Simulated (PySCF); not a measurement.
## Run report: C3H5Cl3OSi, spin–spin coupling calculation

- system: C3H5Cl3OSi, SMILES C=C(O[SiH3])C(Cl)(Cl)Cl
- method: PBE0/def2-SVP indirect spin-spin coupling, non-relativistic, gas phase (PySCF 2.14.0)

The geometry comes from this level: GFN2-xTB. It belongs to a series of runs on one base structure; here: PBE0/def2-SVP; guess vsap. Figures and captions count atoms from 1; the log counts them from 0 in places.

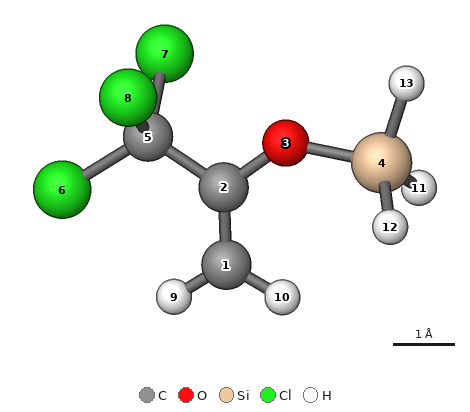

*The structure (ball-and-stick view, seen at a tilt; atoms are numbered from 1 in the order of the input).*

Bond lengths as drawn: C–C 1.32 to 1.51 Å, C–Cl 1.76 to 1.78 Å, C–H 1.07 Å, C–O 1.34 Å, H–Si 1.45 to 1.46 Å and O–Si 1.64 Å.

### Input
```
{"job": {"kind": "j", "xc": "PBE0", "basis": "def2-SVP", "scf": {"guess": "vsap"}}, "charge": 0, "multiplicity": 1}
C     -0.707460    -0.610393    -1.252279
C     -0.521138     0.006253    -0.094820
O      0.654350     0.191763     0.512511
Si     2.195456    -0.198478     0.120380
C     -1.632495     0.605496     0.732836
Cl    -3.229148     0.408357     0.020272
Cl    -1.320149     2.349343     0.940278
Cl    -1.634153    -0.163158     2.342358
H     -1.681757    -0.725310    -1.684303
H      0.131416    -1.013363    -1.789076
H      2.564814     0.452011    -1.137140
H      2.320380    -1.649214    -0.021228
H      2.855495     0.347181     1.292482
```

The first line tells a small driver script what to run in PySCF; the rest is the geometry in Å.

Machine: 1 CPU thread, shared host.

Run as:
```bash
OMP_NUM_THREADS=1 python <driver script> task.json out
```

### What the program printed
```
final grid: 118856 points
cycle   1  E = -1846.3537469551  dE =  1.256e+01  |g| = 6.510e+00  |ddm| = 2.884e+01
cycle   2  E = -1793.8949126105  dE =  5.246e+01  |g| = 1.466e+01  |ddm| = 4.666e+01
cycle   3  E = -1846.1775837163  dE = -5.228e+01  |g| = 6.382e+00  |ddm| = 3.599e+01
cycle   4  E = -1840.7235569265  dE =  5.454e+00  |g| = 5.550e+00  |ddm| = 1.612e+01
cycle   5  E = -1848.6180417620  dE = -7.894e+00  |g| = 4.321e+00  |ddm| = 1.730e+01
cycle   6  E = -1860.6246712828  dE = -1.201e+01  |g| = 1.387e+00  |ddm| = 1.098e+01
cycle   7  E = -1860.8653309071  dE = -2.407e-01  |g| = 1.107e+00  |ddm| = 2.764e+00
cycle   8  E = -1861.1523677195  dE = -2.870e-01  |g| = 1.475e-01  |ddm| = 1.165e+00
cycle   9  E = -1861.1562010088  dE = -3.833e-03  |g| = 1.102e-01  |ddm| = 2.564e-01
cycle  10  E = -1861.1592398775  dE = -3.039e-03  |g| = 3.516e-02  |ddm| = 1.407e-01
cycle  11  E = -1861.1595527577  dE = -3.129e-04  |g| = 1.921e-02  |ddm| = 6.355e-02
cycle  12  E = -1861.1596404690  dE = -8.771e-05  |g| = 6.493e-03  |ddm| = 2.383e-02
cycle  13  E = -1861.1596517102  dE = -1.124e-05  |g| = 1.351e-03  |ddm| = 9.755e-03
cycle  14  E = -1861.1596521502  dE = -4.400e-07  |g| = 3.723e-04  |ddm| = 1.727e-03
cycle  15  E = -1861.1596521820  dE = -3.182e-08  |g| = 8.638e-05  |ddm| = 4.410e-04
cycle  16  E = -1861.1596521838  dE = -1.827e-09  |g| = 3.258e-05  |ddm| = 1.525e-04
cycle  17  E = -1861.1596521841  dE = -2.392e-10  |g| = 9.025e-06  |ddm| = 4.381e-05
converged SCF energy = -1861.1596521841

Indirect spin-spin couplings (Hz)
  i      j    bonds     total        FC       PSO       DSO        SD
  0 C    1 C    1    220.365   228.015    -7.961     0.312         -
  0 C    2 O    2     -1.518    -3.134     1.613     0.003         -
  0 C    3 Si   3     -2.987    -2.903    -0.045     0.003    -0.042
  0 C    4 C    2     11.819    11.669     0.083     0.067         -
  0 C    8 H    1    230.761   229.767     0.057     0.937         -
  0 C    9 H    1    214.902   213.669     0.321     0.912         -
  0 C   10 H    4      0.647     0.624    -0.065     0.088         -
  0 C   11 H    4      0.637     0.613    -0.069     0.093         -
  0 C   12 H    4     -0.722    -0.473     0.126    -0.375         -
  1 C    2 O    1      1.871    -1.038     3.131    -0.222         -
  1 C    3 Si   2      3.491     3.296     0.196     0.032    -0.033
  1 C    4 C    1    153.701   154.698    -1.468     0.471         -
  1 C    8 H    2     -4.967    -3.517    -1.367    -0.083         -
  1 C    9 H    2     -7.256    -5.732    -1.414    -0.110         -
  1 C   10 H    3     -0.594    -0.501    -0.074    -0.018         -
  1 C   11 H    3     -0.619    -0.521    -0.078    -0.021         -
  1 C   12 H    3      6.830     7.088     0.126    -0.384         -
  2 O    3 Si   1    -15.597   -11.929    -4.028     0.071     0.289
  2 O    4 C    2    -27.021   -27.232     0.294    -0.083         -
  2 O    8 H    3     -4.375    -4.848     0.253     0.220         -
  2 O    9 H    3     -2.273    -2.579     0.364    -0.058         -
  2 O   10 H    2     -4.468    -4.542    -0.027     0.102         -
  2 O   11 H    2     -4.453    -4.527    -0.029     0.104         -
  2 O   12 H    2    -19.236   -19.190    -0.001    -0.045         -
  3 Si   4 C    3     -5.394    -5.275    -0.103     0.029    -0.045
  3 Si   9 H    4     -0.159    -0.107     0.085    -0.188     0.052
  3 Si  10 H    1   -182.889  -183.309     0.940    -0.289    -0.231
  3 Si  11 H    1   -182.707  -183.126     0.939    -0.289    -0.231
  3 Si  12 H    1   -209.573  -210.069     1.081    -0.290    -0.295
  4 C    8 H    3      5.882     5.584    -0.011     0.309         -
  4 C    9 H    3     14.183    14.122     0.307    -0.246         -
  4 C   10 H    4      0.602     0.581     0.131    -0.110         -
  4 C   11 H    4      0.676     0.657     0.134    -0.115         -
  4 C   12 H    4     -0.409    -0.427     0.106    -0.088         -
  8 H    9 H    2     -7.253    -6.974     2.589    -2.868         -
  8 H   10 H    5     -0.420    -0.279     0.549    -0.690         -
  8 H   11 H    5     -0.414    -0.277     0.552    -0.690         -
  8 H   12 H    5     -0.813    -0.118     0.742    -1.436         -
  9 H   10 H    5      0.436    -0.218    -0.740     1.394         -
  9 H   11 H    5      0.470    -0.220    -0.775     1.464         -
  9 H   12 H    5     -1.121    -0.054     0.385    -1.451         -
 10 H   11 H    2      7.943     9.425     0.451    -1.933         -
 10 H   12 H    2      5.765     7.603     0.517    -2.354         -
 11 H   12 H    2      5.828     7.667     0.517    -2.356         -
```

### Results in brief

| quantity | value |
| --- | --- |
| outcome | converged |
| total energy | −1861.159652 hartree |
| HOMO | −7.49 eV |
| LUMO | −0.58 eV |
| dipole moment | 2.46 D |
| wall time | 34 s |
| peak memory | 0.84 GiB |

### Remarks

Settings chosen away from the usual ones: PBE0/def2-SVP; guess vsap.

Hardware: one thread of Arm Neoverse V2. The machine was shared with other jobs.
